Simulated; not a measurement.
# C2H7ClN2Si: what the fields show

The calculation's input:

```
crystal:
  periodic: [false, false, false]
  atoms:
    - { symbol: C, position_ang: [-1.7818, -1.5598, -0.1911] }
    - { symbol: "N", position_ang: [-0.881, -0.705, -0.4933] }
    - { symbol: C, position_ang: [0.1089, -0.5731, 0.5544] }
    - { symbol: Si, position_ang: [1.1007, 1.0942, 0.4087] }
    - { symbol: "N", position_ang: [1.2072, 1.5209, -1.2455] }
    - { symbol: Cl, position_ang: [-0.0701, 2.546, 1.3552] }
    - { symbol: H, position_ang: [-1.8637, -2.0762, 0.7481] }
    - { symbol: H, position_ang: [-2.607, -1.6635, -0.9319] }
    - { symbol: H, position_ang: [0.8826, -1.3593, 0.488] }
    - { symbol: H, position_ang: [-0.2906, -0.6565, 1.595] }
    - { symbol: H, position_ang: [2.3605, 1.0364, 1.0507] }
    - { symbol: H, position_ang: [2.17478, 1.48921, -1.47942] }
    - { symbol: H, position_ang: [0.87407, 2.53231, -1.33881] }
basis:
  gaussian: { orbitals: def2-SVP }
hamiltonian:
  xc: pbe0
relax:
  f_tol: 0.015
  max_steps: 40
output:
  orbitals: {}
```

Command:

```sh
dft run input.yaml --threads 2 --pin off --max-ram 3072MiB --backend cpu --events-out ev --progress --plain --runs-dir out
```

The fields are those of the relaxed geometry.

Theory: RKS PBE0/def2-SVP.

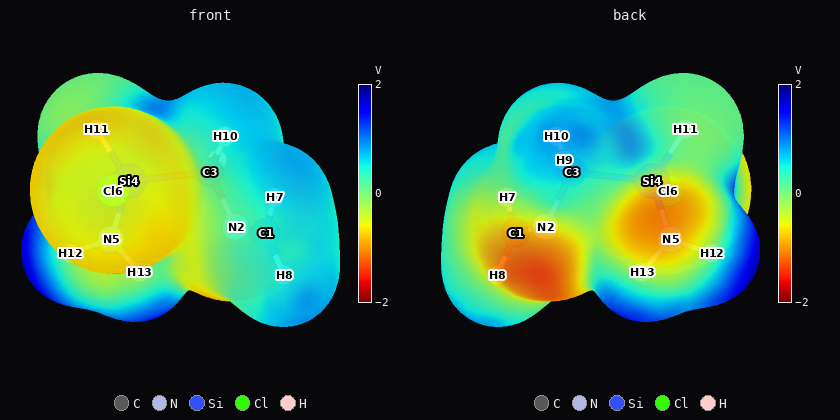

Figure 1. The electrostatic potential painted on the density surface at 0.002 e/bohr³, seen from the front and from behind; red is negative and blue positive.

### Describe the electrostatic potential map.

The most negative region (about −1.4 V, or −32 kcal/mol for a unit charge) lies over N2, the most positive (about +1.7 V, or +39 kcal/mol for a unit charge) over H12. N2 is a likely acceptor of a hydrogen bond.

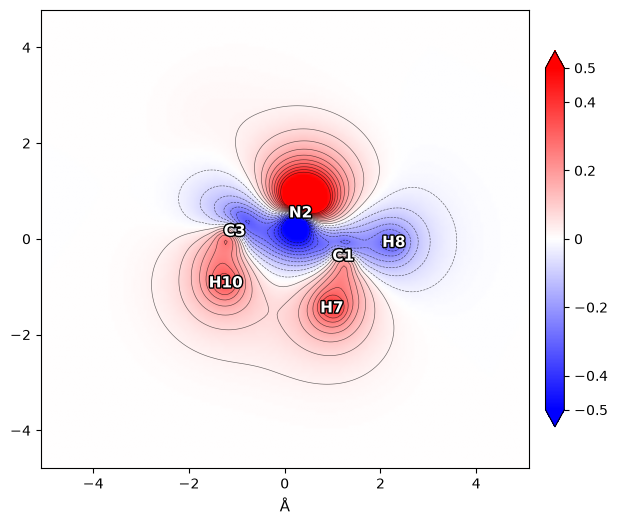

Figure 2. The HOMO on the plane of atoms N2, C1 and H7 (values in Å⁻³ᐟ²; the overall sign is arbitrary).

### Describe this orbital and give its energy.

By Hirshfeld shares it lies mainly on N2 (about 50 %), N5 (about 10 %), C1 (about 10 %) and C3 (about 10 %). Its energy is −7.39 eV.

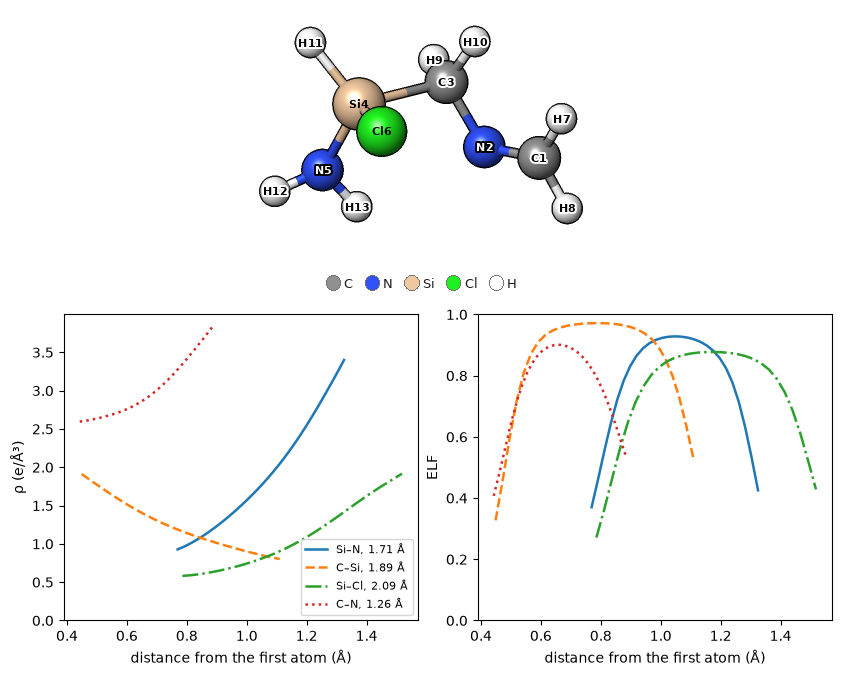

Figure 3. Total electron density and electron localisation function along straight lines between neighbouring atoms. The curves leave out the atomic cores. The structure is drawn too.

### Compare the contacts.

Si–N (1.71 Å): ρ at the midpoint is about 1.1 e/Å³; the ELF peaks at about 0.95 between the atoms (a shared but strongly polarised pair).
C–Si (1.89 Å): ρ is about 0.96 e/Å³ halfway; the ELF peaks at about 1 between the atoms (a covalent bond).
Si–Cl (2.09 Å): ρ at the midpoint is about 0.8 e/Å³; the ELF peaks at about 0.90 between the atoms: a polar covalent bond.
C–N (1.26 Å): ρ at the midpoint is about 2.8 e/Å³; the ELF peaks at about 0.90 between the atoms: a short, multiple covalent bond.

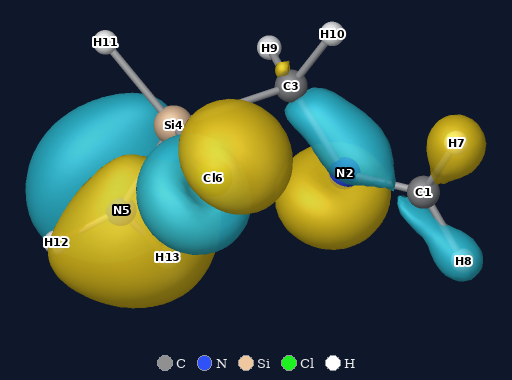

Figure 4. The HOMO−1 at ±0.1 Å⁻³ᐟ² (yellow and cyan are the two phases), seen at a tilt.

### Describe this orbital and give its energy.

Its weight (Hirshfeld) is mainly on N5 (about 55 %), Cl6 (about 15 %) and N2 (about 10 %). Its energy is −7.68 eV.

The PBE0/def2-SVP relaxation behind this (13 atoms in its input) needed 3.3 min of wall time on 2 threads of AMD EPYC (Zen 3), with a peak memory of 0.33 GiB. The host was shared, so the time is rough. The program was a development build.
